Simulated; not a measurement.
# PbTe: single-point calculation

PbTe (2 atoms in the cell), computed with DFT, r2SCAN, all-electron PAW with datasets made for the crystal, scalar-relativistic, no spin polarisation.

Its volume is 0.55 times that of the source entry. It belongs to a series of runs on one base structure; here: volume scaled by 0.55, crystal datasets. Figures and captions count atoms from 1; the log counts them from 0 in places.

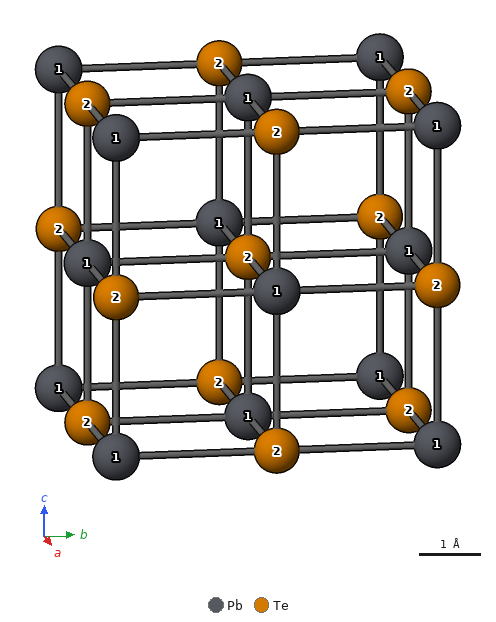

The structure (ball-and-stick view of the cell 4 times as large as that of the calculation, set on its symmetry axes, seen slightly off an axis; atoms are numbered from 1 in the order of the input). Near neighbours in the crystal (not all of them lie inside the picture): Pb has 6 Te at 2.68 Å; Te has 6 Pb at 2.68 Å.

The input:
```yaml
crystal:
  lattice:
    - [0.0, 2.676252442, 2.676252442]
    - [2.676252442, 0.0, 2.676252442]
    - [2.676252442, 2.676252442, 0.0]
  atoms:
    - { symbol: Pb, position: [0.0, 0.0, 0.0] }
    - { symbol: Te, position: [0.5, 0.5, 0.5] }
kpoints:
  mp_grid: { grid: [12, 12, 12] }
scf:
  occupations: { method: fermi_dirac, width: 0.08 }
hamiltonian:
  xc: r2scan
  pseudopotentials: { kind: all_electron, datasets: crystal }
output:
  forces: true
  stress: true
  eigenvalues: true
```

Run as:
```bash
dft run input.yaml --threads 1 --pin off --max-ram 2048MiB --backend cpu --events-out ev --progress --plain --runs-dir out
```

Output:
```
hamiltonian.pseudopotentials.datasets: crystal makes datasets for this crystal and solves the spheres of its atoms anew in each pass: cutoff 280.0 eV, the density's 1960.0 eV; recipe 1763cf6ce9d1.33.16, for an error of 0.50 meV an atom under PBE, 1.0 meV for the cell; an energy difference from a run of another recipe may be off by several times the error for the cell, under r2SCAN by more, where some 0.1 meV an atom stays at smaller errors; Te in spheres of 1.312 Å, 16 of its electrons in bands; Pb in spheres of 1.355 Å, 22 of its electrons in bands
Engine: dft, aarch64-unknown-linux-gnu
Pseudopotentials: kind: all_electron
Pseudopotential: Pb, paw, valence charge 22, recommended cutoff 280 eV (normal), crystal/all_electron/r2scan/scalar/gaussian/Pb, Koelling and Harmon's equation, gaussian nucleus
Pseudopotential: Te, paw, valence charge 16, recommended cutoff 280 eV (normal), crystal/all_electron/r2scan/scalar/gaussian/Te, Koelling and Harmon's equation, gaussian nucleus
Functional definition: r2SCAN
  parameter k0 = 0.174
  parameter k1 = 0.065
  parameter a1 = 4.9479
  exchange = r2scan_x(k0 = k0, k1 = k1, a1 = a1)
  correlation = r2scan_c
Crystal: 2 atoms, lattice volume = 38.336 Å³
Basis set: ecut = 280 eV, 411 PW (Γ), exchange–correlation on 90×90×90 points (27 copies of the dense FFT grid, shifted against one another)
Bands: 23, of which v1, the nominal top of the filled ones, is band 19 counted from 1 (18 counted from 0)
Symmetry: 48 space group operations
Space group: Fm-3m (ITA 225), of the structure as read, at distance tolerance 3.4e-5 Å
k-points: 72 of 1728
Non-local potential: Pb, projectors of the file, l = 0: 3, l = 1: 3, l = 2: 2
Non-local potential: Te, projectors of the file, l = 0: 1, l = 1: 1, l = 2: 2
PAW form: soft (Blöchl's): semilocal exchange-correlation on the pseudo side does not see the compensation charge
PAW one-centre angular grid: Pb, 590 points (default); XC on its mesh's 1805 points in the sphere
PAW one-centre angular grid: Te, 590 points (default); XC on its mesh's 1841 points in the sphere
Initial density: superposition of atomic densities (neutral atoms: chi_scale 0, normalization atom)
Initial wavefunctions: pseudopotential atomic-orbital guess
Functional: x = r2scan, c = r2scan; τ floored in thin density (d = 2e-4 eV/Å³)
iter 1 solved again at ethr=6.37e-4 eV; its pass at ethr=1.00e-1 eV (dr2=2.42e-1 eV) is discarded
SCF iter   1: F=—  HF=-753039.352407 eV  |F-HF|=—  |Δ(HF+E_count)|=         —  Δρ=2.59e-2  dr2=2.26e-1  dr2_τ=1.65e-2  ethr=6.37e-4  ⟨swp⟩=4.1  Hψ=8856  notcnv=0
preconditioner: auto → Kerker (q_TF=auto, 2.724 Å⁻¹)  [metal: Δε(μ)=0.255 eV  Ē_g=17.974 eV  σ=0.080 eV  W_gap=0.47  n_scr=14 (ndim 8)  ℏωp=26.8 eV  f_vac=0.000  D(μ)=0.42/eV (n_scr^D=0)]
SCF iter   2: F=—  HF=-753039.437728 eV  |F-HF|=—  |Δ(HF+E_count)|=   8.53e-2  Δρ=1.97e-2  dr2=1.32e-1  dr2_τ=4.47e-5  ethr=5.96e-4  ⟨swp⟩=3.0  Hψ=3601  notcnv=0
iter 3 solved again at ethr=2.13e-5 eV; its pass at ethr=3.46e-4 eV (dr2=8.08e-3 eV) is discarded
SCF iter   3: F=—  HF=-753039.414068 eV  |F-HF|=—  |Δ(HF+E_count)|=   2.37e-2  Δρ=4.81e-3  dr2=7.83e-3  dr2_τ=9.12e-5  ethr=2.13e-5  ⟨swp⟩=3.0  Hψ=7489  notcnv=0
SCF iter   4: F=—  HF=-753039.416231 eV  |F-HF|=—  |Δ(HF+E_count)|=   2.16e-3  Δρ=3.88e-3  dr2=5.02e-3  dr2_τ=1.68e-5  ethr=2.06e-5  ⟨swp⟩=2.9  Hψ=3239  notcnv=0
SCF iter   5: F=—  HF=-753039.422740 eV  |F-HF|=—  |Δ(HF+E_count)|=   6.51e-3  Δρ=1.51e-3  dr2=7.87e-4  dr2_τ=5.76e-6  ethr=1.32e-5  ⟨swp⟩=3.0  Hψ=3444  notcnv=0
SCF iter   6: F=—  HF=-753039.422876 eV  |F-HF|=—  |Δ(HF+E_count)|=   1.36e-4  Δρ=8.00e-4  dr2=2.32e-4  dr2_τ=6.54e-7  ethr=2.07e-6  ⟨swp⟩=3.0  Hψ=3823  notcnv=0
SCF iter   7: F=—  HF=-753039.422886 eV  |F-HF|=—  |Δ(HF+E_count)|=   9.66e-6  Δρ=1.24e-4  dr2=6.47e-6  dr2_τ=1.06e-7  ethr=6.11e-7  ⟨swp⟩=3.0  Hψ=3452  notcnv=0
SCF iter   8: F=—  HF=-753039.422890 eV  |F-HF|=—  |Δ(HF+E_count)|=   3.83e-6  Δρ=1.06e-4  dr2=4.72e-6  dr2_τ=3.38e-8  ethr=1.70e-8  ⟨swp⟩=3.2  Hψ=3563  notcnv=0
SCF iter   9: F=—  HF=-753039.422890 eV  |F-HF|=—  |Δ(HF+E_count)|=   9.86e-8  Δρ=3.14e-5  dr2=3.28e-7  dr2_τ=8.50e-10  ethr=1.24e-8  ⟨swp⟩=3.1  Hψ=3544  notcnv=0
SCF iter  10: F=—  HF=-753039.422890 eV  |F-HF|=—  |Δ(HF+E_count)|=   1.12e-7  Δρ=1.00e-5  dr2=5.29e-8  dr2_τ=2.09e-10  ethr=8.62e-10  ⟨swp⟩=3.2  Hψ=3355  notcnv=0
SCF iter  11: F=—  HF=-753039.422893 eV  |F-HF|=—  |Δ(HF+E_count)|=   3.84e-6  Δρ=1.05e-5  dr2=1.48e-8  dr2_τ=1.35e-9  ethr=1.39e-10  ⟨swp⟩=3.2  Hψ=3435  notcnv=0
SCF iter  12: F=—  HF=-753039.422894 eV  |F-HF|=—  |Δ(HF+E_count)|=   1.68e-7  Δρ=2.66e-6  dr2=1.94e-9  dr2_τ=2.34e-11  ethr=3.90e-11  ⟨swp⟩=3.4  Hψ=3616  notcnv=0
SCF iter  13: F=-753039.422894 eV  HF=-753039.422894 eV  |F-HF|=2.33e-10  |Δ(HF+E_count)|=  8.15e-10  Δρ=1.06e-6  dr2=4.09e-10  dr2_τ=1.95e-11  ethr=5.12e-12  ⟨swp⟩=3.2  Hψ=3804  notcnv=0
SCF 1 converged in 13 iterations: F = -753039.422890 eV  dr2 = 4.09e-10
  Residual-converged pass: ⟨swp⟩=3.2  Hψ=2201  notcnv=0  max |occ|·‖R‖ = 5.2e-6 eV (tolerance 5.3e-6 eV)  dr2=4.22e-10  dr2_τ=2.22e-11  dr2_onsite=3.02e-8  max |Δocc| = 1.4e-9
  greatest PAW one-centre occupation: 1.059 electrons in one spin orbital (limit 2), on the Pb atom at site 0 (counted from 0), in its partial waves of l = 0
```

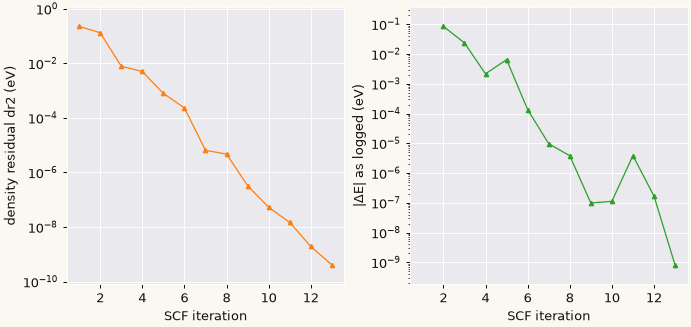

Convergence of the self-consistent field: density residual dr2 and size of the energy change against the SCF iteration. The residual falls at every step.

```
SCF converged after 13 iterations
Free energy (F): -753039.422890 eV
Harris-Foulkes:  -753039.422890 eV  (|F-HF|=2.33e-10)
Internal energy: -753039.414309 eV  (E = F + TS)
E sigma→0 (E₀):  -753039.418600 eV
Entropy (-TS):   -0.008580 eV (-4.290 meV/atom)
Past the cutoff: the bands carry plane waves up to 2.50 times it, of which those up to 1.5 times it add -0.000836 eV an atom, each by itself; the spheres take 0.000924 eV an atom off the energy for waves past 2.50 times it
Past the cutoffs: a stress includes 0.0026 GPa for waves and charges beyond them, in addition to the slope of what the spheres take
In the spheres:  the bands' charges fall short by 2.3e-6 e at most (sound up to 1e-3)
Fermi energy:    25.940254 eV
--- Per-component energies (eV) ---
  E_band       = -488.523534
  E_kinetic    = 337.080327
  E_local      = -3576.941497  (includes V_loc(G=0)·N_el)
  E_nonlocal   = 40.735915
  E_hartree    = 1800.644985
  E_xc         = -163.749810
  E_vxc        = -235.614833  (∫ρ·V_xc dr)
  E_paw        = -758874.931757  (= ΣΔE_a)
  E_vpaw       = -13664.617771  (= ΣTr[D̂ρ^β])
  E_vtau       = 16.089409  (kinetic-family band-sum trace: ∫τ·v_τ [+ j·A + Jᵃ·Aᵃ] dr)
  E_ewald      = -5595.706389
  E_smearing   = -0.008580  (= −TS)
  E_closure    = 12993.453916  (closes the sum)
  Σ components = -753039.422890   (vs F -753039.422890, Δ=0.00e0)
  The terms above E_closure are by the made datasets' own strengths, without shells solved beside the bands.
--- Forces (eV/Å), atoms counted from 1 ---
  atom   1  Pb    -0.00000000     0.00000000    -0.00000000
  atom   2  Te     0.00000000    -0.00000000    -0.00000000
  max |Σ_I F_I| component: 1.82e-29 eV/Å
--- Stress (GPa, compression-positive) ---
       93.919043       0.000000      -0.000000
        0.000000      93.919043      -0.000000
        0.000000       0.000000      93.919043
  P = ⅓ Tr σ = 93.9190 GPa (939.190 kbar)
--- Band table (eV; the first three rows and the last of 72) ---
  k-point 0: bands = ["-117.9993", "-59.2422", "-59.2422", "-59.2422", "-13.9085", "-13.9085", "-13.8633", "-13.8633", "-13.8633", "6.4278", "6.4278", "6.4940", "6.4940", "6.4940", "6.8138", "21.9047", "21.9047", "21.9047", "23.3321", "30.6650", "30.6650", "30.6650"]
  k-point 1: bands = ["-117.9993", "-59.2423", "-59.2423", "-59.2423", "-13.9078", "-13.9078", "-13.8630", "-13.8627", "-13.8627", "6.4140", "6.4140", "6.4908", "6.5011", "6.5011", "6.9353", "20.5184", "21.9609", "21.9609", "24.4942", "29.5270", "30.0125", "30.0125"]
  k-point 2: bands = ["-117.9993", "-59.2425", "-59.2423", "-59.2423", "-13.9062", "-13.9062", "-13.8621", "-13.8609", "-13.8609", "6.3728", "6.3728", "6.4778", "6.5244", "6.5244", "7.3025", "18.5551", "22.1274", "22.1274", "25.6558", "28.5709", "28.8777", "28.8777"]
  k-point 71: bands = ["-117.9993", "-59.2430", "-59.2430", "-59.2428", "-13.9096", "-13.8985", "-13.8573", "-13.8573", "-13.8467", "5.7704", "6.3309", "6.5257", "6.5257", "6.7087", "12.7158", "14.2765", "16.9056", "16.9056", "25.3526", "27.3724", "30.3668", "30.3668"]
```

Summary:

- outcome: converged
- space group (tolerance 0.01 Å): Fm-3m (225)
- electrons in bands (core shells apart): 38
- free energy: −753039.4229 eV
- Fermi energy: 25.940 eV
- pressure: 93.92 GPa
- largest force (length of the vector): under 0.001 eV/Å
- hardware: 1 thread of Arm Neoverse V1, 112 GiB of memory available, shared host
- wall time: 34 s
- peak memory: 0.77 GiB

Remarks:

Spin–orbit coupling is left out, which matters for Pb. The cell is under a pressure of 94 GPa at this level, so it is not at its equilibrium volume.
